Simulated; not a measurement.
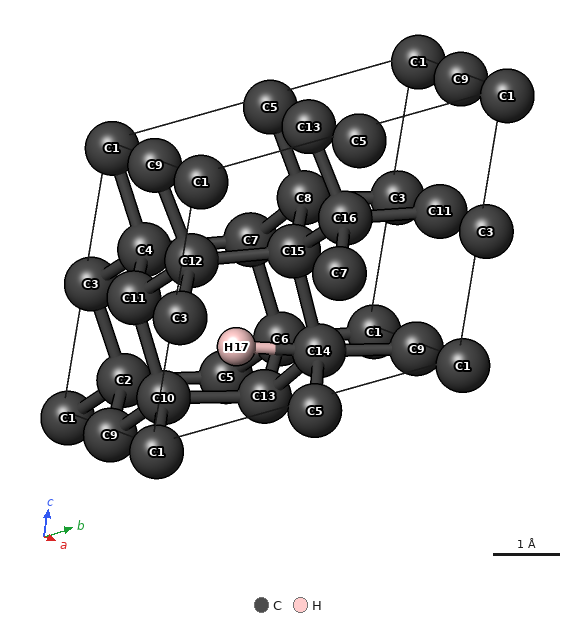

Fig. 1: The starting structure (ball-and-stick view of the cell of the calculation, seen slightly off an axis; atoms are numbered from 1 in the order of the input).

**Molecular dynamics of C₁₆H (part 1 of 2)**

The run: molecular dynamics of C₁₆H (defect cell, 17 atoms in the cell). Method and program: DFT PBE, scalar-relativistic, plane waves, PAW, PAW set soft_1, spin-polarised.

One setting was made poor on purpose. It belongs to a series of runs on one base structure; here: dynamics from the last frame of the run before. Figures and captions count atoms from 1; the log counts them from 0 in places.

Input file:
```yaml
crystal:
  lattice:
    - [0.0, 3.57, 3.57]
    - [3.57, 0.0, 3.57]
    - [3.57, 3.57, 0.0]
  atoms:
    - { symbol: C, position: [-0.01429817, 0.02444121, -0.03735638] }
    - { symbol: C, position: [0.11797675, 0.15217512, 0.07813629] }
    - { symbol: C, position: [0.00447657, 0.02335621, 0.4622616] }
    - { symbol: C, position: [0.13449151, 0.14447539, 0.56740742] }
    - { symbol: C, position: [0.00187348, 0.53753963, -0.04630352] }
    - { symbol: C, position: [0.12214796, 0.66406383, 0.06886565] }
    - { symbol: C, position: [0.00713239, 0.54316014, 0.46060197] }
    - { symbol: C, position: [0.11525204, 0.66762902, 0.59039517] }
    - { symbol: C, position: [0.49852799, 0.01383606, -0.03277797] }
    - { symbol: C, position: [0.62254481, 0.13547571, 0.08277967] }
    - { symbol: C, position: [0.49577778, 0.01805882, 0.47468251] }
    - { symbol: C, position: [0.62349291, 0.1535384, 0.58508323] }
    - { symbol: C, position: [0.50056469, 0.5191803, -0.05077124] }
    - { symbol: C, position: [0.60804771, 0.64545895, 0.09150648] }
    - { symbol: C, position: [0.49828265, 0.53840016, 0.48101378] }
    - { symbol: C, position: [0.63280203, 0.65295708, 0.58406752] }
    - { symbol: H, position: [0.69845041, 0.33149564, 0.21826953], spin: 1.0 }
magnetization:
  spin_polarized: true
basis:
  ecutwfc: 420.0
kpoints:
  mp_grid: { grid: [2, 2, 2] }
hamiltonian:
  xc: pbe
  pseudopotentials: { kind: paw, paw: { folder: soft_1 } }
scf:
  occupations: { method: fermi_dirac, width: 0.05 }
  lower_state_search: "off"
  max_iter: 62
md:
  timestep: 0.75
  n_steps: 40
  ensemble: nvt_langevin
  temperature: 1260.0
  initial_velocities: maxwell_boltzmann
  seed: 359427
  friction: 0.5
```

Launch command:
```bash
dft run input.yaml --threads 1 --pin off --max-ram 3072MiB --backend cpu --events-out ev --progress --plain --runs-dir out
```

What the program printed:
```
Warning: md: disabling space-group detection — thermal motion breaks the input geometry's symmetry, so no spatial operation reduces the k-mesh or symmetrises the density; time reversal is kept, so that k and −k are solved as one point where they differ and the mesh holds both, and exact exchange and, on two spinor components, a DFT+U term hold to it where the run has them: on two components no moment then forms, and a state that bears one, which a typed moment (crystal.atoms[].spin; refused beside efield: under a hybrid functional) reaches, can lie lower, under hf by electronvolts; crystal.symmetry.detect: false (a key that needs symmetry detection or time reversal refuses this as the deck is read) with time_reversal: false beside it drops time reversal too
Engine: dft, aarch64-unknown-linux-gnu
Pseudopotentials: kind: paw
Pseudopotential: C, paw, valence charge 4, recommended cutoff 420 eV (normal), [file]
Pseudopotential: H, paw, valence charge 1, recommended cutoff 420 eV (normal), [file]
Functional definition: PBE
  parameter kappa = 0.804
  parameter beta = 0.06672455060314922
  exchange = pbe_x(kappa = kappa, mu = beta*pi^2/3)
  correlation = pbe_c(beta = beta)
Crystal: 17 atoms, lattice volume = 90.999 Å³
Basis set: ecut = 420 eV, 1807 PW (Γ), exchange–correlation on 72×72×72 points (8 copies of the dense FFT grid, shifted against one another)
Bands: 50, of which v1, the nominal top of the filled ones, is band 33 counted from 1 (32 counted from 0)
Symmetry: 1 space group operations
k-points: 8
Non-local potential: C, projectors of the file, l = 0: 2, l = 1: 2, l = 2: 1
Non-local potential: H, projectors of the file, l = 0: 2, l = 1: 1
PAW form: soft (Blöchl's): semilocal exchange-correlation on the pseudo side does not see the compensation charge
PAW one-centre angular grid: C, 110 points (default); XC on 64 Gauss nodes
PAW one-centre angular grid: H, 110 points (default); XC on 64 Gauss nodes
Initial density: superposition of atomic densities (chi_scale 0.1, normalization cell)
Starting moments: Σ|m| = 1 μB on 1 of 17 sites
Initial wavefunctions: pseudopotential atomic-orbital guess
Functional: x = pbe(κ = 0.804, μ = 0.2195149727645171), c = pbe(β = 0.06672455060314922)
SCF iter   1: F=—  HF=-4024.665860 eV  |F-HF|=—  |Δ(HF+E_count)|=         —  Δρ=7.15e-2 (↑7.15e-2 ↓6.97e-2)  dr2=1.26e1  dr2_m=6.98e-2  M=0.751 μB ∫|m|=0.757 μB  β_m=0.30  ethr=3.10e-3  ⟨swp⟩=6.5  Hψ=3682  notcnv=0  defer=49
preconditioner: auto → Resta (q_TF=auto, 2.580 Å⁻¹)  ε∞=4.3  [insulator: Δε(μ)=0.933 eV  Ē_g=17.213 eV  σ=0.050 eV  W_gap=0.56  n_scr=26 (ndim 8)  ℏωp=31.4 eV  f_vac=0.000  D(μ)=1.55/eV (n_scr^D=8)  ε∞_Penn≈4.3]
spin=Collinear: Resta preconditioning applied to the charge; magnetization (m = ρ↑ − ρ↓) channel mixes plain (no charge-response kernel on spin).
SCF iter   2: F=—  HF=-4022.544612 eV  |F-HF|=—  |Δ(HF+E_count)|=    2.12e0  Δρ=5.20e-2 (↑5.20e-2 ↓5.10e-2)  dr2=6.78e0  dr2_m=4.13e-2  M=0.750 μB ∫|m|=0.758 μB  β_m=0.30  ethr=3.10e-3  ⟨swp⟩=3.1  Hψ=1559  notcnv=0  defer=170
SCF iter   3: F=—  HF=-4020.199448 eV  |F-HF|=—  |Δ(HF+E_count)|=    2.35e0  Δρ=9.90e-3 (↑7.79e-3 ↓9.90e-3)  dr2=1.05e-1  dr2_m=2.37e-2  M=0.750 μB ∫|m|=0.759 μB  β_m=0.30  ethr=3.10e-3  ⟨swp⟩=2.9  Hψ=1337  notcnv=0  defer=170
SCF iter   4: F=—  HF=-4020.252994 eV  |F-HF|=—  |Δ(HF+E_count)|=   5.35e-2  Δρ=6.80e-3 (↑5.41e-3 ↓6.80e-3)  dr2=3.41e-2  dr2_m=1.44e-2  M=0.750 μB ∫|m|=0.761 μB  β_m=0.30  ethr=1.62e-4  ⟨swp⟩=2.0  Hψ=1044  notcnv=0  defer=170
SCF iter   5: F=—  HF=-4020.298261 eV  |F-HF|=—  |Δ(HF+E_count)|=   4.53e-2  Δρ=3.74e-3 (↑3.68e-3 ↓3.74e-3)  dr2=4.92e-3  dr2_m=9.01e-3  M=0.750 μB ∫|m|=0.763 μB  β_m=0.30  ethr=5.25e-5  ⟨swp⟩=2.1  Hψ=1220  notcnv=0  defer=170
SCF iter   6: F=—  HF=-4020.308708 eV  |F-HF|=—  |Δ(HF+E_count)|=   1.04e-2  Δρ=2.56e-3 (↑2.56e-3 ↓2.54e-3)  dr2=3.98e-4  dr2_m=5.31e-3  M=0.750 μB ∫|m|=0.765 μB  β_m=0.30  ethr=7.57e-6  ⟨swp⟩=2.1  Hψ=1172  notcnv=0  defer=170
SCF iter   7: F=—  HF=-4020.312388 eV  |F-HF|=—  |Δ(HF+E_count)|=   3.68e-3  Δρ=2.01e-3 (↑2.01e-3 ↓1.90e-3)  dr2=5.92e-5  dr2_m=3.15e-3  M=0.749 μB ∫|m|=0.766 μB  β_m=0.30  ethr=6.12e-7  ⟨swp⟩=2.6  Hψ=1162  notcnv=0  defer=170
SCF iter   8: F=—  HF=-4020.314495 eV  |F-HF|=—  |Δ(HF+E_count)|=   2.11e-3  Δρ=1.48e-3 (↑1.48e-3 ↓1.48e-3)  dr2=4.74e-6  dr2_m=1.82e-3  M=0.749 μB ∫|m|=0.768 μB  β_m=0.30  ethr=9.10e-8  ⟨swp⟩=2.9  Hψ=1168  notcnv=0  defer=170
Mixer restart at iter 8: flushing history
spin-set hold released at iteration 8 (site moments contracting): the magnetisation degrees of freedom join the quasi-Newton model from the next iteration; the mixer history was flushed
SCF iter   9: F=—  HF=-4020.315653 eV  |F-HF|=—  |Δ(HF+E_count)|=   1.16e-3  Δρ=1.15e-3 (↑1.13e-3 ↓1.15e-3)  dr2=3.95e-6  dr2_m=1.08e-3  M=0.749 μB ∫|m|=0.769 μB  β_m=0.65  ethr=7.29e-9  ⟨swp⟩=3.2  Hψ=1504  notcnv=0  defer=170
SCF iter  10: F=—  HF=-4020.317306 eV  |F-HF|=—  |Δ(HF+E_count)|=   1.65e-3  Δρ=7.47e-5 (↑7.47e-5 ↓6.19e-5)  dr2=8.85e-7  dr2_m=3.50e-6  M=0.747 μB ∫|m|=0.772 μB  β_m=0.82  ethr=6.08e-9  ⟨swp⟩=4.0  Hψ=1765  notcnv=0  defer=170
SCF iter  11: F=—  HF=-4020.317313 eV  |F-HF|=—  |Δ(HF+E_count)|=   6.87e-6  Δρ=2.53e-5 (↑2.22e-5 ↓2.53e-5)  dr2=9.50e-8  dr2_m=4.32e-7  M=0.747 μB ∫|m|=0.772 μB  β_m=0.91  ethr=1.54e-10  ⟨swp⟩=3.0  Hψ=2698  notcnv=0
iter 12 did not close the SCF: its close was put off for a magnetic moment that had not settled (scf_convergence_deferred on its scf_iter line)
SCF iter  12: F=-4020.317314 eV  HF=-4020.317314 eV  |F-HF|=5.44e-8  |Δ(HF+E_count)|=   6.55e-7  Δρ=7.99e-6 (↑7.99e-6 ↓2.68e-6)  dr2=7.85e-8  dr2_m=1.09e-8  M=0.747 μB ∫|m|=0.772 μB  β_m=0.82  ethr=1.46e-10  ⟨swp⟩=4.4  Hψ=2303  notcnv=0
iter 13 did not close the SCF: its close was put off for a magnetic moment that had not settled (scf_convergence_deferred on its scf_iter line)
SCF iter  13: F=-4020.317314 eV  HF=-4020.317314 eV  |F-HF|=1.87e-9  |Δ(HF+E_count)|=   1.16e-8  Δρ=2.35e-6 (↑1.57e-6 ↓2.35e-6)  dr2=1.12e-9  dr2_m=2.94e-9  M=0.747 μB ∫|m|=0.772 μB  β_m=0.91  ethr=1.21e-10  ⟨swp⟩=2.0  Hψ=2189  notcnv=0
SCF iter  14: F=-4020.317314 eV  HF=-4020.317314 eV  |F-HF|=1.09e-11  |Δ(HF+E_count)|=   3.62e-9  Δρ=5.12e-7 (↑5.12e-7 ↓2.99e-7)  dr2=1.19e-10  dr2_m=1.17e-10  M=0.747 μB ∫|m|=0.772 μB  ethr=1.72e-12  ⟨swp⟩=1.0  Hψ=2026  notcnv=0
SCF 1 converged in 14 iterations: F = -4020.317314 eV  dr2 = 1.19e-10
  greatest PAW one-centre occupation: 0.664 electrons in one spin orbital (limit 2), on the C atom at site 8 (counted from 0), in its partial waves of l = 0
md step     0: t =     0.00 fs  T =  1185.9 K  F+E_penalty+E_count = -4020.31731364 eV  E_kin = 2.605882 eV  (14 SCF iters)
Initial density: handed on by an earlier stage of this run
Starting moments: Σ|m| = 1 μB on 1 of 17 sites; this step starts from the density that it was given
Initial wavefunctions: those handed on with the density
iter 1 solved again at ethr=2.40e-5 eV; its pass at ethr=3.10e-3 eV (dr2=1.56e-2 eV) is discarded
SCF iter   1: F=—  HF=-4020.166597 eV  |F-HF|=—  |Δ(HF+E_count)|=         —  Δρ=2.85e-3 (↑2.54e-3 ↓2.85e-3)  dr2=1.51e-2  dr2_m=8.04e-4  M=0.726 μB ∫|m|=0.751 μB  β_m=0.30  ethr=2.40e-5  ⟨swp⟩=5.2  Hψ=3620  notcnv=0  defer=1
preconditioner: auto → Kerker (q_TF=auto, 2.580 Å⁻¹)  [metal: Δε(μ)=0.119 eV  Ē_g=17.065 eV  σ=0.050 eV  W_gap=0.42  n_scr=26 (ndim 8)  ℏωp=31.4 eV  f_vac=0.000  D(μ)=1.81/eV (n_scr^D=14)]
spin=Collinear: Kerker preconditioning applied to the charge; magnetization (m = ρ↑ − ρ↓) channel mixes plain (no charge-response kernel on spin).
SCF iter   2: F=—  HF=-4020.165699 eV  |F-HF|=—  |Δ(HF+E_count)|=   8.97e-4  Δρ=2.11e-3 (↑1.86e-3 ↓2.11e-3)  dr2=7.93e-3  dr2_m=4.80e-4  M=0.724 μB ∫|m|=0.749 μB  β_m=0.65  ethr=2.32e-5  ⟨swp⟩=1.0  Hψ=808  notcnv=0
SCF iter   3: F=—  HF=-4020.164809 eV  |F-HF|=—  |Δ(HF+E_count)|=   8.90e-4  Δρ=2.13e-4 (↑1.61e-4 ↓2.13e-4)  dr2=5.04e-5  dr2_m=1.51e-5  M=0.717 μB ∫|m|=0.740 μB  β_m=0.70  ethr=1.22e-5  ⟨swp⟩=2.0  Hψ=1297  notcnv=0
SCF iter   4: F=—  HF=-4020.164838 eV  |F-HF|=—  |Δ(HF+E_count)|=   2.90e-5  Δρ=9.08e-5 (↑8.16e-5 ↓9.08e-5)  dr2=8.96e-6  dr2_m=3.58e-6  M=0.715 μB ∫|m|=0.738 μB  β_m=0.85  ethr=7.75e-8  ⟨swp⟩=2.1  Hψ=1312  notcnv=0
SCF iter   5: F=—  HF=-4020.164846 eV  |F-HF|=—  |Δ(HF+E_count)|=   7.85e-6  Δρ=2.75e-5 (↑2.44e-5 ↓2.75e-5)  dr2=6.71e-7  dr2_m=4.61e-7  M=0.712 μB ∫|m|=0.736 μB  β_m=0.92  ethr=1.38e-8  ⟨swp⟩=2.4  Hψ=1318  notcnv=0
iter 6 did not close the SCF: its close was put off for a magnetic moment that had not settled (scf_convergence_deferred on its scf_iter line)
[...]
md step     1: t =     0.75 fs  T =  1251.1 K  F+E_penalty+E_count = -4020.16484757 eV  E_kin = 2.749245 eV  (9 SCF iters)
[... from here on the SCF iterations and repeated set-up lines of each step are left out, up to the last step ...]
md step     2: t =     1.50 fs  T =   977.1 K  F+E_penalty+E_count = -4019.97780543 eV  E_kin = 2.147137 eV  (81 SCF iters)
md step     3: t =     2.25 fs  T =   957.5 K  F+E_penalty+E_count = -4019.84667984 eV  E_kin = 2.104032 eV  (13 SCF iters)
md step     4: t =     3.00 fs  T =  1019.9 K  F+E_penalty+E_count = -4019.78828250 eV  E_kin = 2.241065 eV  (10 SCF iters)
md step     5: t =     3.75 fs  T =   894.6 K  F+E_penalty+E_count = -4019.70621937 eV  E_kin = 1.965726 eV  (9 SCF iters)
md step     6: t =     4.50 fs  T =  1021.9 K  F+E_penalty+E_count = -4019.65953396 eV  E_kin = 2.245492 eV  (9 SCF iters)
md step     7: t =     5.25 fs  T =  1203.0 K  F+E_penalty+E_count = -4019.63723450 eV  E_kin = 2.643578 eV  (10 SCF iters)
md step     8: t =     6.00 fs  T =  1149.9 K  F+E_penalty+E_count = -4019.67113934 eV  E_kin = 2.526826 eV  (14 SCF iters)
md step     9: t =     6.75 fs  T =   888.8 K  F+E_penalty+E_count = -4019.76645776 eV  E_kin = 1.953009 eV  (13 SCF iters)
md step    10: t =     7.50 fs  T =   925.8 K  F+E_penalty+E_count = -4019.83868237 eV  E_kin = 2.034339 eV  (11 SCF iters)
md step    11: t =     8.25 fs  T =  1295.5 K  F+E_penalty+E_count = -4019.89854273 eV  E_kin = 2.846789 eV  (12 SCF iters)
md step    12: t =     9.00 fs  T =  1434.4 K  F+E_penalty+E_count = -4019.92838992 eV  E_kin = 3.151941 eV  (13 SCF iters)
md step    13: t =     9.75 fs  T =   869.0 K  F+E_penalty+E_count = -4019.88548253 eV  E_kin = 1.909619 eV  (14 SCF iters)
md step    14: t =    10.50 fs  T =  1080.1 K  F+E_penalty+E_count = -4019.80178528 eV  E_kin = 2.373480 eV  (12 SCF iters)
md step    15: t =    11.25 fs  T =  1078.1 K  F+E_penalty+E_count = -4019.66751488 eV  E_kin = 2.368981 eV  (11 SCF iters)
md step    16: t =    12.00 fs  T =  1141.7 K  F+E_penalty+E_count = -4019.55065278 eV  E_kin = 2.508789 eV  (10 SCF iters)
md step    17: t =    12.75 fs  T =  1271.5 K  F+E_penalty+E_count = -4019.49093360 eV  E_kin = 2.793952 eV  (11 SCF iters)
md step    18: t =    13.50 fs  T =  1513.1 K  F+E_penalty+E_count = -4019.39436478 eV  E_kin = 3.324904 eV  (12 SCF iters)
md step    19: t =    14.25 fs  T =  1203.6 K  F+E_penalty+E_count = -4019.22173843 eV  E_kin = 2.644874 eV  (11 SCF iters)
md step    20: t =    15.00 fs  T =  1451.4 K  F+E_penalty+E_count = -4019.03379984 eV  E_kin = 3.189303 eV  (11 SCF iters)
md step    21: t =    15.75 fs  T =  1074.7 K  F+E_penalty+E_count = -4018.89333148 eV  E_kin = 2.361598 eV  (10 SCF iters)
md step    22: t =    16.50 fs  T =  1269.9 K  F+E_penalty+E_count = -4018.89459963 eV  E_kin = 2.790450 eV  (9 SCF iters)
md step    23: t =    17.25 fs  T =  1269.5 K  F+E_penalty+E_count = -4018.94306835 eV  E_kin = 2.789555 eV  (9 SCF iters)
md step    24: t =    18.00 fs  T =  1506.9 K  F+E_penalty+E_count = -4018.88638175 eV  E_kin = 3.311266 eV  (9 SCF iters)
md step    25: t =    18.75 fs  T =  1784.9 K  F+E_penalty+E_count = -4018.75719116 eV  E_kin = 3.922170 eV  (9 SCF iters)
md step    26: t =    19.50 fs  T =  1774.7 K  F+E_penalty+E_count = -4018.63562341 eV  E_kin = 3.899780 eV  (8 SCF iters)
md step    27: t =    20.25 fs  T =  1641.2 K  F+E_penalty+E_count = -4018.61394199 eV  E_kin = 3.606447 eV  (8 SCF iters)
md step    28: t =    21.00 fs  T =  1601.8 K  F+E_penalty+E_count = -4018.63222310 eV  E_kin = 3.519782 eV  (8 SCF iters)
md step    29: t =    21.75 fs  T =  1336.2 K  F+E_penalty+E_count = -4018.60980872 eV  E_kin = 2.936207 eV  (8 SCF iters)
md step    30: t =    22.50 fs  T =  1560.6 K  F+E_penalty+E_count = -4018.71555948 eV  E_kin = 3.429332 eV  (8 SCF iters)
md step    31: t =    23.25 fs  T =  1470.4 K  F+E_penalty+E_count = -4018.84416206 eV  E_kin = 3.230977 eV  (8 SCF iters)
md step    32: t =    24.00 fs  T =  1325.2 K  F+E_penalty+E_count = -4018.97463550 eV  E_kin = 2.911988 eV  (10 SCF iters)
md step    33: t =    24.75 fs  T =  1658.9 K  F+E_penalty+E_count = -4019.14107115 eV  E_kin = 3.645376 eV  (10 SCF iters)
md step    34: t =    25.50 fs  T =  1628.1 K  F+E_penalty+E_count = -4019.29981977 eV  E_kin = 3.577728 eV  (10 SCF iters)
md step    35: t =    26.25 fs  T =  1478.4 K  F+E_penalty+E_count = -4019.46328344 eV  E_kin = 3.248586 eV  (10 SCF iters)
md step    36: t =    27.00 fs  T =  1210.4 K  F+E_penalty+E_count = -4019.61846724 eV  E_kin = 2.659843 eV  (10 SCF iters)
md step    37: t =    27.75 fs  T =  1078.5 K  F+E_penalty+E_count = -4019.66951834 eV  E_kin = 2.369812 eV  (10 SCF iters)
md step    38: t =    28.50 fs  T =  1360.0 K  F+E_penalty+E_count = -4019.64791886 eV  E_kin = 2.988570 eV  (13 SCF iters)
md step    39: t =    29.25 fs  T =   866.1 K  F+E_penalty+E_count = -4019.65604310 eV  E_kin = 1.903219 eV  (12 SCF iters)
preconditioner: auto → Kerker (q_TF=auto, 2.580 Å⁻¹)  [metal: Δε(μ)=0.015 eV  Ē_g=17.063 eV  σ=0.050 eV  W_gap=0.07  n_scr=26 (ndim 8)  ℏωp=31.4 eV  f_vac=0.000  D(μ)=3.09/eV (n_scr^D=14)]
spin=Collinear: Kerker preconditioning applied to the charge; magnetization (m = ρ↑ − ρ↓) channel mixes plain (no charge-response kernel on spin).
the starting moments were not kept: the SCF closed with an absolute magnetisation of 4.3e-5 μB, where they sum to 1 μB in size (1 site). That is at most 0.1 of that sum. Measured as dr2_m measures the in/out step, that magnetisation stands 3.8e-10 eV from none, at or under the dr2_threshold of 1.0e-7 eV: it is no larger than a step whose dr2_m would equal this thre
[...]
The SCF converged. Along the directions that its mixing steps explored, a Ritz value of the dielectric operator 1 − χ₀K read negative at each of the last 4 readings (its real part and the size of its imaginary part sum to between -0.13 and -0.12).
SCF 41 converged in 12 iterations: F = -4019.683327 eV  dr2 = 5.52e-11
  greatest PAW one-centre occupation: 0.657 electrons in one spin orbital (limit 2), on the C atom at site 10 (counted from 0), in its partial waves of l = 0
md step    40: t =    30.00 fs  T =  1157.1 K  F+E_penalty+E_count = -4019.68332687 eV  E_kin = 2.542699 eV  (12 SCF iters)
```

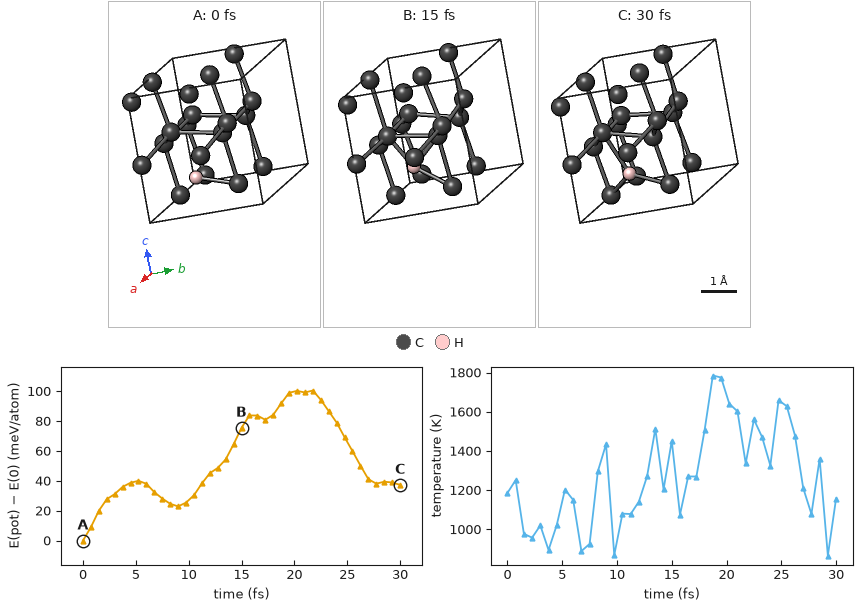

Fig. 2: Frames of the molecular dynamics (ball-and-stick, reduced simulation cell, seen slightly off an axis) above the curves, on which the letters mark them. The trajectory kept here has 41 frames over 30 fs. The temperature starts at 1186 K, ranges from 866 to 1785 K and averages 1405 K over the second half. The potential energy ends 37.3 meV/atom above its first value. With the common drift removed, the root-mean-square displacement is 0.12 Å, and H17 has moved furthest (0.30 Å).

The PBE dynamics run behind this (17 atoms in its input) took 5.1 min on one thread of Arm Neoverse V2, with a peak memory of 0.49 GiB. The host was shared, and the program was a development build.
